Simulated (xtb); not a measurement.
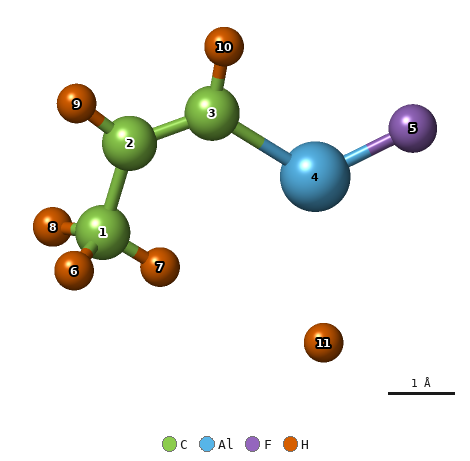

The structure as given in the input (ball-and-stick view, seen at a tilt; atoms are numbered from 1 in the order of the input). Sticks mark near contacts. Bond lengths as drawn: Al–C 1.97 Å, Al–F 1.65 Å, C–C 1.33 to 1.49 Å and C–H 1.09 to 1.10 Å.

Energy and gradient calculation, with input and output: C3H6AlF

System: C3H6AlF.
Method: GFN1-xTB (xtb 6.7.1).

A bond length was changed on purpose from its optimised value.

### Input (mol.coord)
```
$coord
      0.846691790139      0.297541157775      2.622796241795  c
      0.923320184492      3.101951418503      2.393761435490  c
      0.338997969497      4.335054406605      0.273847771624  c
     -0.722366708399      2.816999616171     -2.954994976695  al
     -1.320842972068      4.672389417112     -5.388319718331  f
      2.701703645855     -0.433518290798      3.140203254718  h
      0.258722403723     -0.526870761355      0.830768957812  h
     -0.471448873572     -0.266674371255      4.101695906927  h
      1.497645748288      4.101975586394      4.096045625815  h
      0.465968667810      6.400940800568      0.327043562032  h
     -1.419600059341     -2.200434894037     -4.146663829789  h
$end
```

Machine: 1 thread of Intel Xeon (Sapphire Rapids), 16 GiB of memory available, shared host.

Run as:
```bash
xtb mol.coord --json --chrg 0 --gfn 1 --grad --parallel 1 | tee run.log
```

### Log
```
* xtb version 6.7.1
   ID    Z sym.   atoms
    1    6 c      1-3
    2   13 al     4
    3    9 f      5
    4    1 h      6-11

           -------------------------------------------------
          |                Calculation Setup                |
           -------------------------------------------------

          program call               : xtb mol.coord --json --chrg 0 --gfn 1 --grad --parallel 1
          coordinate file            : mol.coord
          omp threads                :                     1

molecular fragmentation (1/2 indicates fragments):
11111111112
# atoms in fragment 1/2:    10     1
 fragment masses (1/2) :       87.05        1.01
CMA distance (Bohr)    :   6.156
constraining FC (au)   :  0.0500

           -------------------------------------------------
          |                 G F N 1 - x T B                 |
           -------------------------------------------------

      * Hamiltonian:
        H0-scaling (s, p, d)           1.850000    2.250000    2.000000
        zeta-weighting                 0.000000
      * Dispersion:
        s8                             2.400000
        a1                             0.630000
        a2                             5.000000
        s9                             0.000000
      * Repulsion:
        kExp                           1.500000
        rExp                           1.000000
      * Coulomb:
        alpha                          2.000000
        third order                    atomic
        anisotropic                    false
      * Halogen bond correction:
        rad-scale                      1.300000
        damping                        0.440000

          ...................................................
          :                      SETUP                      :
          :.................................................:
          :  # basis functions                  38          :
          :  # atomic orbitals                  37          :
          :  # shells                           23          :
          :  # electrons                        28          :
          :  # halogen bonds                     0          :
          :  max. iterations                   250          :
          :  Hamiltonian                  GFN1-xTB          :
          :  restarted?                      false          :
          :  GBSA solvation                  false          :
          :  PC potential                    false          :
          :  electronic temp.          300.0000000     K    :
          :  accuracy                    1.0000000          :
          :  -> integral cutoff          0.2500000E+02      :
          :  -> integral neglect         0.1000000E-07      :
          :  -> SCF convergence          0.1000000E-05 Eh   :
          :  -> wf. convergence          0.2000000E-04 e    :
          :  Broyden damping             0.4000000          :
          :  net charge                          0          :
          :  unpaired electrons                  0          :
          ...................................................

 iter      E             dE          RMSdq      gap      omega  full diag
   1    -15.9936930 -0.159937E+02  0.747E+00    2.59       0.0  T
   2    -16.0434808 -0.497878E-01  0.515E+00    1.77       1.0  T
   3    -16.0362048  0.727594E-02  0.324E+00    3.03       1.0  T
   4    -16.1110372 -0.748324E-01  0.490E-01    2.02       1.0  T
   5    -16.1141659 -0.312873E-02  0.123E-01    1.91       1.0  T
   6    -16.1142125 -0.465668E-04  0.635E-02    1.92       1.0  T
   7    -16.1142169 -0.443110E-05  0.232E-02    1.92       1.3  T
   8    -16.1142182 -0.125019E-05  0.261E-03    1.92      11.6  T
   9    -16.1142182 -0.200607E-07  0.816E-04    1.92      37.0  T
  10    -16.1142182 -0.263693E-08  0.313E-04    1.92      96.2  T
  11    -16.1142182 -0.881109E-10  0.245E-04    1.92     123.0  T
  12    -16.1142182 -0.668237E-09  0.177E-05    1.92    1703.3  T
  13    -16.1142182 -0.320810E-11  0.103E-05    1.92    2918.7  T

   *** convergence criteria satisfied after 13 iterations ***

         #    Occupation            Energy/Eh            Energy/eV
      -------------------------------------------------------------
         1        2.0000           -0.8001837             -21.7741
       ...           ...                  ...                  ...
         8        2.0000           -0.5215466             -14.1920
         9        2.0000           -0.5162336             -14.0474
        10        2.0000           -0.5062345             -13.7753
        11        2.0000           -0.5038842             -13.7114
        12        2.0000           -0.4742199             -12.9042
        13        2.0000           -0.4634746             -12.6118
        14        2.0000           -0.4014857             -10.9250 (HOMO)
        15                         -0.3309371              -9.0053 (LUMO)
        16                         -0.2784111              -7.5760
        17                         -0.1592855              -4.3344
        18                         -0.1274778              -3.4688
        19                         -0.1130968              -3.0775
       ...                                ...                  ...
        37                          0.6605524              17.9745
      -------------------------------------------------------------
                  HL-Gap            0.0705486 Eh            1.9197 eV
             Fermi-level           -0.3662114 Eh           -9.9651 eV

 SCC (total)                   0 d,  0 h,  0 min,  0.008 sec
 SCC setup                      ...        0 min,  0.000 sec (  0.768%)
 Dispersion                     ...        0 min,  0.000 sec (  0.334%)
 classical contributions        ...        0 min,  0.000 sec (  0.144%)
 integral evaluation            ...        0 min,  0.002 sec ( 22.912%)
 iterations                     ...        0 min,  0.003 sec ( 30.959%)
 molecular gradient             ...        0 min,  0.004 sec ( 43.880%)
 printout                       ...        0 min,  0.000 sec (  0.915%)

         :::::::::::::::::::::::::::::::::::::::::::::::::::::
         ::                     SUMMARY                     ::
         :::::::::::::::::::::::::::::::::::::::::::::::::::::
         :: total energy             -15.957235445460 Eh    ::
         :: gradient norm              0.056221275739 Eh/a0 ::
         :: HOMO-LUMO gap              1.919725041290 eV    ::
         ::.................................................::
         :: SCC energy               -16.114218189391 Eh    ::
         :: -> electrostatic           0.031561086938 Eh    ::
         :: repulsion energy           0.160584871776 Eh    ::
         :: dispersion energy         -0.003602127845 Eh    ::
         :: halogen bond corr.         0.000000000000 Eh    ::
         :: add. restraining           0.000000000000 Eh    ::
         :: total charge              -0.000000000000 e     ::
         :::::::::::::::::::::::::::::::::::::::::::::::::::::

           -------------------------------------------------
          |                Property Printout                |
           -------------------------------------------------

    * Orbital Energies and Occupations

         #    Occupation            Energy/Eh            Energy/eV
      -------------------------------------------------------------
         1        2.0000           -0.8001837             -21.7741
         2        2.0000           -0.6769871             -18.4218
         3        2.0000           -0.6520140             -17.7422
         4        2.0000           -0.6048059             -16.4576
         5        2.0000           -0.5800209             -15.7832
         6        2.0000           -0.5559471             -15.1281
         7        2.0000           -0.5368500             -14.6084
         8        2.0000           -0.5215466             -14.1920
         9        2.0000           -0.5162336             -14.0474
        10        2.0000           -0.5062345             -13.7753
        11        2.0000           -0.5038842             -13.7114
        12        2.0000           -0.4742199             -12.9042
        13        2.0000           -0.4634746             -12.6118
        14        2.0000           -0.4014857             -10.9250 (HOMO)
        15                         -0.3309371              -9.0053 (LUMO)
        16                         -0.2784111              -7.5760
        17                         -0.1592855              -4.3344
        18                         -0.1274778              -3.4688
        19                         -0.1130968              -3.0775
        20                         -0.1096692              -2.9843
        21                         -0.0888671              -2.4182
        22                         -0.0877722              -2.3884
        23                         -0.0363771              -0.9899
        24                         -0.0261201              -0.7108
        25                          0.0149570               0.4070
       ...                                ...                  ...
        37                          0.6605524              17.9745
      -------------------------------------------------------------
                  HL-Gap            0.0705486 Eh            1.9197 eV
             Fermi-level           -0.3662114 Eh           -9.9651 eV

  Mulliken/CM5 charges         n(s)   n(p)   n(d)
     1c    -0.08003 -0.22580   1.007  3.073  0.000
     2c     0.00930 -0.05139   1.076  2.914  0.000
     3c    -0.10079 -0.12372   1.122  2.979  0.000
     4al    0.41701  0.35426   1.350  0.837  0.397
     5f    -0.34084 -0.32583   1.773  5.568  0.000
     6h     0.04960  0.10142   0.950  0.000  0.000
     7h     0.04473  0.10192   0.955  0.000  0.000
     8h     0.04966  0.10149   0.950  0.000  0.000
     9h     0.04549  0.10064   0.955  0.000  0.000
    10h     0.06601  0.12295   0.934  0.000  0.000
    11h    -0.16014 -0.15593   1.160  0.000  0.000

Wiberg/Mayer (AO) data.
largest (>0.10) Wiberg bond orders for each atom

 ---------------------------------------------------------------------------
     #   Z sym  total        # sym  WBO       # sym  WBO       # sym  WBO
 ---------------------------------------------------------------------------
     1   6 c    3.998 --     2 c    1.032     6 h    0.967     8 h    0.967
                             7 h    0.953
     2   6 c    3.991 --     3 c    1.908     1 c    1.032     9 h    0.949
     3   6 c    3.967 --     2 c    1.908    10 h    0.914     4 al   0.860
                            11 h    0.181
     4  13 al   2.864 --     5 f    1.065     3 c    0.860    11 h    0.694
     5   9 f    1.168 --     4 al   1.065
     6   1 h    1.003 --     1 c    0.967
     7   1 h    1.017 --     1 c    0.953
     8   1 h    1.003 --     1 c    0.967
     9   1 h    0.989 --     2 c    0.949
    10   1 h    0.999 --     3 c    0.914
    11   1 h    0.959 --     4 al   0.694     3 c    0.181
 ---------------------------------------------------------------------------

Topologies differ in total number of bonds
Writing topology from bond orders to xtbtopo.mol

 dipole moment from electron density (au)
     X       Y       Z
   0.6232   0.6605   1.9169  total (Debye):    5.391

           -------------------------------------------------
          | TOTAL ENERGY              -15.957235445460 Eh   |
          | GRADIENT NORM               0.056221275739 Eh/α |
          | HOMO-LUMO GAP               1.919725041290 eV   |
           -------------------------------------------------

------------------------------------------------------------------------
------------------------------------------------------------------------
 total:
 *  cpu-time:     0 d,  0 h,  0 min,  0.014 sec
 * ratio c/w:     1.000 speedup
 SCF:
 *  cpu-time:     0 d,  0 h,  0 min,  0.009 sec
 * ratio c/w:     1.000 speedup
```

### Standard error
```
normal termination of xtb
```

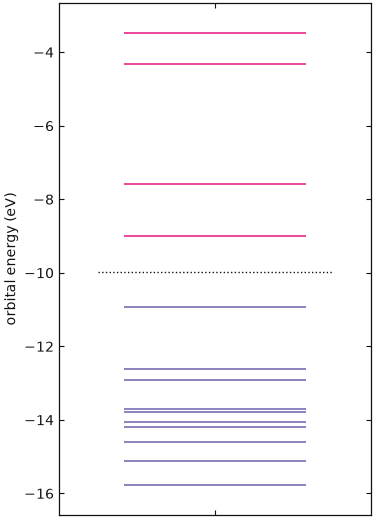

Orbital energies near the frontier; the dotted line parts filled from empty levels, and levels within 0.02 eV of each other stand side by side. Highest filled −10.92 eV, lowest empty −9.01 eV, 1.91 eV apart.

### Summary

| quantity | value |
| --- | --- |
| outcome | converged |
| electrons treated | 28 |
| total energy | −15.957235 hartree |
| dispersion energy | −0.003602 hartree |
| basis functions | 38 |
| largest force | 1.923 eV/Å |
| HOMO | −10.93 eV |
| LUMO | −9.01 eV |
| dipole moment | 5.39 D |
| peak memory | 0.07 GiB |
